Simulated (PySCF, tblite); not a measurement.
# C₃H₉BrGeSi: geometry, infrared bands and NMR shifts

What infrared bands and NMR shifts should C₃H₉BrGeSi (`BrC[C@@H]1C[SiH2][GeH2]1`) show?

The runs use tblite 0.8.0 and PySCF 2.14.0, with density-fitted response routines of our own; the level of theory stands in each step. All values are computed, except where a source is named. Atoms are numbered from 0 throughout.

### 1 The starting structure

15 atoms, charge 0, multiplicity 1; geometry from: force field or distance geometry start.

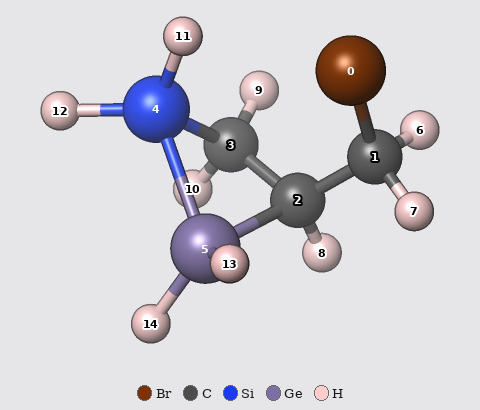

The starting geometry (bromine brown, carbon dark grey, silicon blue, germanium purple, hydrogen pink), atoms numbered.

### 2 Geometry optimisation with GFN2-xTB

The job: settings as JSON, then the geometry in Å.

```
{"job": {"kind": "relax", "xc": "GFN2-xTB", "basis": "xTB"}, "charge": 0, "multiplicity": 1}
Br     1.419000     0.291100     2.150100
C      1.768900    -0.178700     0.334500
C      0.605500    -0.278000    -0.562700
C     -0.251800     0.938400    -0.791600
Si    -1.435300     0.841400     0.627300
Ge    -0.936600    -1.288600    -0.020000
H      2.543500     0.476400    -0.108100
H      2.238900    -1.210400     0.358400
H      0.952000    -0.641400    -1.558800
H      0.299300     1.902400    -0.896300
H     -0.829400     0.792000    -1.746600
H     -1.003900     1.296800     1.931400
H     -2.846300     1.164400     0.307000
H     -0.722100    -2.280200     1.141400
H     -1.806000    -1.817800    -1.187800
```

The run is started by

```bash
$ OMP_NUM_THREADS=1 python probes_run.py task.json out
```

The driver reads the jobs from task.json and runs them one after another.

Standard output:

```text
step      E/eV     max force
  0    -508.35481    2.990
  1    -508.70926    1.571
  2    -508.84631    0.814
  3    -508.96442    0.894
  4    -509.03936    0.718
  5    -509.09024    0.578
  6    -509.15053    0.594
  7    -509.20819    0.565
  8    -509.24747    0.450
  9    -509.27430    0.357
 10    -509.29545    0.377
 11    -509.31243    0.398
 12    -509.32656    0.355
 13    -509.33769    0.290
 14    -509.34626    0.233
 15    -509.35475    0.277
 16    -509.36378    0.346
 17    -509.37255    0.288
 18    -509.38097    0.271
 19    -509.38864    0.237
 20    -509.39477    0.220
 21    -509.39991    0.220
 22    -509.40453    0.132
 23    -509.40845    0.165
 24    -509.41224    0.157
 25    -509.41665    0.212
 26    -509.42103    0.152
 27    -509.42447    0.141
 28    -509.42697    0.126
 29    -509.42937    0.173
 30    -509.43220    0.163
 31    -509.43512    0.132
 32    -509.43756    0.128
 33    -509.43938    0.118
 34    -509.44076    0.088
 35    -509.44201    0.086
 36    -509.44316    0.080
 37    -509.44401    0.058
 38    -509.44459    0.049
 39    -509.44510    0.063
 40    -509.44568    0.071
 41    -509.44637    0.063
 42    -509.44711    0.073
 43    -509.44788    0.082
 44    -509.44869    0.082
 45    -509.44954    0.096
 46    -509.45030    0.071
 47    -509.45076    0.056
 48    -509.45099    0.047
 49    -509.45119    0.042
 50    -509.45146    0.061
 51    -509.45181    0.065
 52    -509.45216    0.047
 53    -509.45241    0.052
 54    -509.45259    0.048
 55    -509.45282    0.054
 56    -509.45315    0.065
 57    -509.45354    0.051
 58    -509.45386    0.046
 59    -509.45408    0.041
 60    -509.45425    0.034
 61    -509.45439    0.032
 62    -509.45450    0.024
 63    -509.45459    0.024
 64    -509.45469    0.023
 65    -509.45481    0.028
 66    -509.45491    0.023
 67    -509.45498    0.014
 68    -509.45502    0.015
 69    -509.45504    0.013
 70    -509.45506    0.010
 71    -509.45507    0.008
```

Step by step: (not every step is listed)

| step | energy from step 0 (eV) | largest force (eV/Å) |
| --- | --- | --- |
| 0 | 0.0000 | 2.9898 |
| 1 | -0.3544 | 1.5706 |
| 2 | -0.4915 | 0.8142 |
| 3 | -0.6096 | 0.8939 |
| 4 | -0.6846 | 0.7185 |
| 5 | -0.7354 | 0.5777 |
| 6 | -0.7957 | 0.5939 |
| 7 | -0.8534 | 0.5650 |
| 8 | -0.8927 | 0.4501 |
| 13 | -0.9829 | 0.2901 |
| 18 | -1.0262 | 0.2709 |
| 23 | -1.0536 | 0.1646 |
| 28 | -1.0722 | 0.1257 |
| 33 | -1.0846 | 0.1183 |
| 38 | -1.0898 | 0.0493 |
| 43 | -1.0931 | 0.0817 |
| 48 | -1.0962 | 0.0471 |
| 53 | -1.0976 | 0.0517 |
| 58 | -1.0991 | 0.0456 |
| 63 | -1.0998 | 0.0236 |
| 66 | -1.1001 | 0.0227 |
| 67 | -1.1002 | 0.0142 |
| 68 | -1.1002 | 0.0149 |
| 69 | -1.1002 | 0.0126 |
| 70 | -1.1003 | 0.0102 |
| 71 | -1.1003 | 0.0083 |

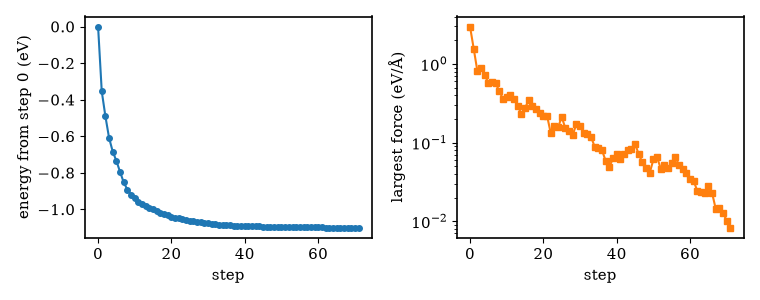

Energy and largest force along the relaxation.

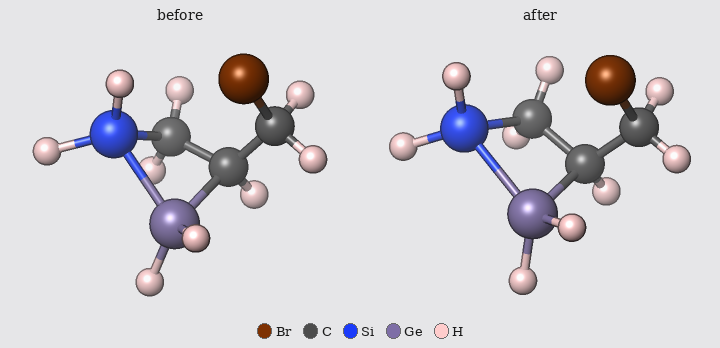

The geometry before (left) and after (right).

Distances of close pairs at the start and the end, largest changes first:

| bond | before (Å) | after (Å) | change (Å) |
| --- | --- | --- | --- |
| C2–Ge5 | 1.922 | 2.031 | +0.109 |
| Si4–Ge5 | 2.281 | 2.370 | +0.089 |
| C3–Si4 | 1.850 | 1.921 | +0.071 |
| Br0–C1 | 1.908 | 1.955 | +0.047 |
| C2–C3 | 1.506 | 1.551 | +0.045 |
| C1–H7 | 1.134 | 1.090 | -0.044 |
| C1–C2 | 1.473 | 1.509 | +0.036 |
| C3–H10 | 1.126 | 1.091 | -0.034 |

The next job starts from the end point, and lists it.

### 3 Vibrational analysis with GFN2-xTB

The job: settings as JSON, then the geometry in Å.

```
{"job": {"kind": "ir", "xc": "GFN2-xTB", "basis": "xTB"}, "charge": 0, "multiplicity": 1}
Br     1.471841     0.099349     2.012355
C      1.781085    -0.313157     0.126926
C      0.489942    -0.311170    -0.653240
C     -0.168188     1.092600    -0.674619
Si    -1.644255     0.911354     0.541246
Ge    -0.992073    -1.350853     0.266355
H      2.492982     0.437276    -0.224568
H      2.253707    -1.295599     0.116055
H      0.755009    -0.629698    -1.667131
H      0.545925     1.880881    -0.430967
H     -0.535943     1.313878    -1.678013
H     -1.469489     1.512542     1.858978
H     -2.932628     1.282903    -0.048731
H     -0.406962    -2.382700     1.217051
H     -1.645367    -2.239615    -0.783610
```

Standard output:

```text
mode    cm-1     km/mol
  1      77.9      2.60
  2      82.5      2.14
  3     129.9      0.73
  4     257.8      0.40
  5     295.0      8.01
  6     308.9     17.70
  7     356.2      8.30
  8     423.8      1.51
  9     440.7      2.66
 10     458.8     31.21
 11     502.3    266.80
 12     529.1    113.40
 13     550.9     32.28
 14     632.0    106.26
 15     675.6    160.75
 16     717.7     69.61
 17     743.9     91.91
 18     768.6    198.22
 19     863.8    138.72
 20     874.5     63.08
 21     962.9      4.43
 22    1061.2      0.18
 23    1088.0     18.47
 24    1130.5      6.58
 25    1184.8      3.43
 26    1220.6     25.65
 27    1248.7     18.43
 28    1286.1     23.72
 29    1445.7      6.32
 30    1477.7      7.73
 31    1803.3    356.87
 32    1888.2    686.66
 33    2226.0    408.71
 34    2283.0    290.12
 35    2909.5     36.37
 36    2948.6     21.08
 37    2961.4     58.63
 38    2978.9     14.33
 39    2982.4     15.46
```

The strongest bands and the atoms that carry them (share of the mass-weighted mode):

| cm⁻¹ | km/mol | atoms |
| --- | --- | --- |
| 502 | 266.8 | H14 25 %, H13 19 %, H12 19 %, C2 14 % |
| 676 | 160.8 | H14 23 %, C2 20 % |
| 769 | 198.2 | H11 47 %, H12 37 % |
| 864 | 138.7 | H13 35 %, H14 34 % |
| 1803 | 356.9 | H14 51 %, H13 48 % |
| 1888 | 686.7 | H13 51 %, H14 47 % |
| 2226 | 408.7 | H12 96 % |
| 2283 | 290.1 | H11 96 % |

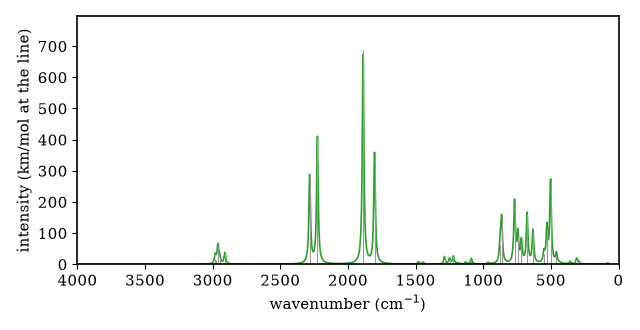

The infrared spectrum from these modes, unscaled. Lines are broadened to a width of 14 cm⁻¹ (Lorentzian).

### 4 NMR shieldings: PBE0/pcSseg-1

The job, as its differences from that of step 3:

```diff
@@ -1,2 +1,2 @@
-{"job": {"kind": "ir", "xc": "GFN2-xTB", "basis": "xTB"}, "charge": 0, "multiplicity": 1}
+{"job": {"kind": "nmr", "xc": "PBE0", "basis": "pcSseg-1"}, "charge": 0, "multiplicity": 1}
 Br     1.471841     0.099349     2.012355
```

With the program's defaults for keys left out, this is: GIAO PBE0/pcSseg-1 NMR shielding, non-relativistic, gas phase.

Standard output:

```text
coarse grid: 58952 points
cycle   1  E = -5058.9458955256  dE = -1.405e+00  |g| = 1.101e+00  |ddm| = 3.731e+00
cycle   2  E = -5058.9173266487  dE =  2.857e-02  |g| = 9.489e-01  |ddm| = 9.823e-01
cycle   3  E = -5059.0058478379  dE = -8.852e-02  |g| = 2.126e-01  |ddm| = 7.712e-01
cycle   4  E = -5059.0139206606  dE = -8.073e-03  |g| = 6.336e-02  |ddm| = 2.597e-01
cycle   5  E = -5059.0149136178  dE = -9.930e-04  |g| = 1.591e-02  |ddm| = 8.136e-02
cycle   6  E = -5059.0149606966  dE = -4.708e-05  |g| = 2.444e-03  |ddm| = 1.616e-02
cycle   7  E = -5059.0149616973  dE = -1.001e-06  |g| = 1.064e-03  |ddm| = 3.563e-03
final grid: 120016 points
cycle   8  E = -5059.0149789805  dE =  2.331e-07  |g| = 1.530e-03  |ddm| = 3.129e-03
cycle   9  E = -5059.0149783256  dE =  6.549e-07  |g| = 2.257e-03  |ddm| = 3.474e-03
cycle  10  E = -5059.0149795503  dE = -1.225e-06  |g| = 1.141e-04  |ddm| = 2.030e-03
cycle  11  E = -5059.0149795534  dE = -3.057e-09  |g| = 2.063e-05  |ddm| = 1.375e-04
cycle  12  E = -5059.0149795535  dE = -1.128e-10  |g| = 4.638e-06  |ddm| = 3.070e-05
converged SCF energy = -5059.0149795535

GIAO shielding tensors (ppm)
atom      isotropic    diamagn.    paramagn.     s11        s22        s33       span
  0 Br    2373.827    3124.580    -750.752   1972.910   2260.180   2888.392    915.482
  1 C      128.307     244.688    -116.380     98.225    140.151    146.546     48.321
  2 C      146.485     247.510    -101.025    136.487    144.333    158.634     22.147
  3 C      165.591     251.111     -85.520    135.961    165.409    195.403     59.442
  4 Si     383.063     878.012    -494.948    343.824    365.039    440.328     96.504
  5 Ge    1533.573    2757.672   -1224.099   1419.814   1490.476   1690.429    270.615
  6 H       27.801      29.076      -1.275     20.366     26.846     36.190     15.824
  7 H       27.577      29.358      -1.781     21.094     26.669     34.969     13.876
  8 H       28.970      31.731      -2.762     24.460     27.184     35.266     10.806
  9 H       30.344      30.407      -0.063     25.840     28.155     37.037     11.197
 10 H       29.449      30.445      -0.996     25.464     26.880     36.002     10.538
 11 H       26.591      27.602      -1.011     22.880     25.626     31.268      8.387
 12 H       26.706      27.903      -1.197     23.295     23.670     33.154      9.859
 13 H       26.803      29.491      -2.687     19.091     24.610     36.709     17.618
 14 H       27.117      29.833      -2.716     21.112     21.821     38.418     17.306
```

Wall time 1.7 min (1 thread of Intel Xeon at 2.50GHz, shared host); peak memory 1 GiB.

Shifts follow as δ = σ(reference) − σ, with reference shieldings (ppm) from runs at the same level and on the same kind of geometry: ¹H TMS 31.72, ¹³C TMS 186.9, ²⁹Si TMS 349.2, ⁷³Ge GeMe4 1331, ⁷⁹Br HBr 2622. The references are single molecules in the gas phase.

| atoms | environment | σ (ppm) | δ (ppm) |
| --- | --- | --- | --- |
| C1 | sp3 CH2 bonded to Br | 128.3 | 58.6 |
| C2 | sp3 CH bonded to Ge | 146.5 | 40.4 |
| C3 | sp3 CH2 bonded to Si | 165.6 | 21.3 |
| H11 | hydrogen on a silicon bonded to C, Ge, in a 4-membered ring | 26.59 | 5.13 |
| H12 | hydrogen on a silicon bonded to C, Ge, in a 4-membered ring | 26.71 | 5.01 |
| H13 | hydrogen on a germanium bonded to C, Si, in a 4-membered ring | 26.80 | 4.91 |
| H14 | hydrogen on a germanium bonded to C, Si, in a 4-membered ring | 27.12 | 4.60 |
| H7 | hydrogen on an sp3 CH2 bonded to Br | 27.58 | 4.14 |
| H6 | hydrogen on an sp3 CH2 bonded to Br | 27.80 | 3.92 |
| H8 | hydrogen on an sp3 CH bonded to Ge | 28.97 | 2.75 |
| H10 | hydrogen on an sp3 CH2 bonded to Si | 29.45 | 2.27 |
| H9 | hydrogen on an sp3 CH2 bonded to Si | 30.34 | 1.37 |
| Br0 | bromine bonded to C | 2374 | 248 |
| Si4 | silicon bonded to C, Ge, 2 H, in a 4-membered ring | 383.1 | -33.9 |
| Ge5 | germanium bonded to C, Si, 2 H, in a 4-membered ring | 1534 | -203 |

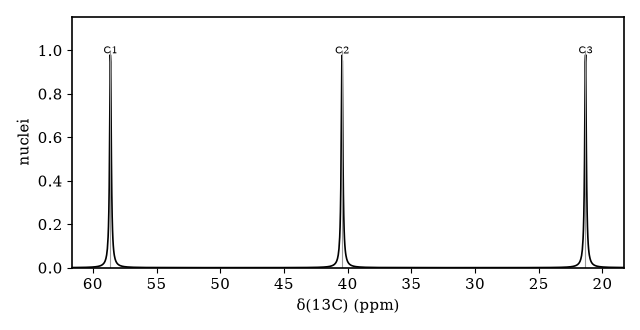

¹³C lines at the computed shifts, without couplings. Lines are broadened to a width of 0.15 ppm (Lorentzian).

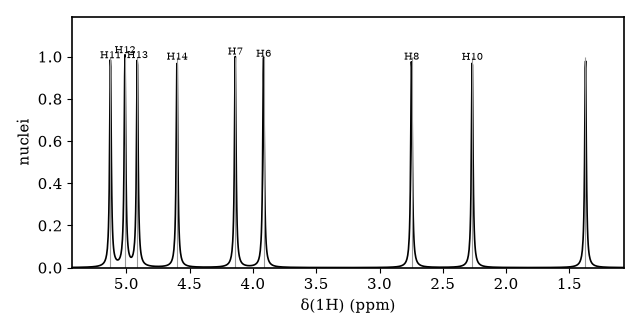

¹H lines at the computed shifts, without couplings. Lines are broadened to a width of 0.02 ppm (Lorentzian).

Charges from the same density, by scheme (e):

| atoms | Mulliken | IAO | Hirshfeld | ESP fit |
| --- | --- | --- | --- | --- |
| Br0 | -0.19 | -0.08 | -0.01 | -0.08 |
| C1 | -0.10 | -0.27 | -0.05 | -0.64 |
| C2 | -0.50 | -0.32 | -0.11 | 0.12 |
| C3 | -0.43 | -0.53 | -0.17 | -0.34 |
| Si4 | 0.54 | 0.49 | 0.25 | 0.28 |
| Ge5 | 0.02 | 0.28 | 0.20 | 0.03 |

ESP fit charges:

Br0 -0.08; C1 -0.64; C2 0.12; C3 -0.34; Si4 0.28; Ge5 0.03; H6 0.26; H7 0.26; H8 0.07; H9 0.12; H10 0.11; H11 -0.04; H12 -0.08; H13 -0.01; H14 -0.06

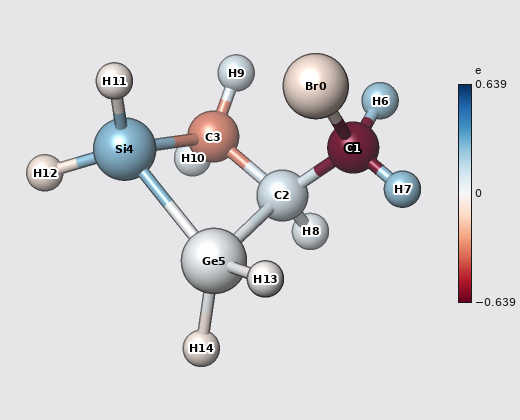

ESP fit charges, as colours on the atoms.

Mayer bond orders: Br0–C1 0.96, C1–C2 1.02, C2–C3 0.94, C3–Si4 0.91, Si4–Ge5 0.89, Ge5–C2 0.85.

Ring of atoms C2, C3, Si4, Ge5: NICS(0) 1.0, NICS(1) -0.8, NICS(1)zz 1.0 ppm (means of both faces).

The two faces differ (NICS(1)zz 5.6 and -3.5 ppm).

### 5 What came out

| quantity | value |
| --- | --- |
| strongest single infrared mode (GFN2-xTB) | 1888 cm⁻¹, 687 km/mol |
| zero-point energy (GFN2-xTB) | 64.0 kcal/mol |
| ¹³C shifts against TMS (PBE0/pcSseg-1) | 58.6, 40.4, 21.3 ppm |
| ¹H shifts against TMS (PBE0/pcSseg-1) | 5.13, 5.01, 4.91, 4.60, 4.14, 3.92, 2.75, 2.27, 1.37 ppm |
| ⁷⁹Br shifts against HBr (PBE0/pcSseg-1) | 248 ppm |
| ²⁹Si shifts against TMS (PBE0/pcSseg-1) | -33.9 ppm |
| ⁷³Ge shifts against GeMe4 (PBE0/pcSseg-1) | -203 ppm |

In words: The optimisation took 71 steps and gained 1.100 eV; among the close pairs (by a distance rule), C2–Ge5 changed most, from 1.922 to 2.031 Å. All 39 modes are real, so the xTB geometry is a minimum. The strongest single mode, at 1888 cm⁻¹, moves mainly H13 and H14. GFN2-xTB is a fitted tight-binding method: band positions and strengths are rough. Its intensities can rank the bands wrongly. C1 stands next to heavy halogen, whose spin-orbit shielding this run leaves out, so the computed shift lies too far downfield, most of all for carbon beside Br or I. At PBE0/pcSseg-1: The largest span, 915 ppm, is at Br0, where the paramagnetic term is -751 ppm. Spin-orbit coupling is left out, which matters for shieldings and couplings at and beside the heavy atoms.
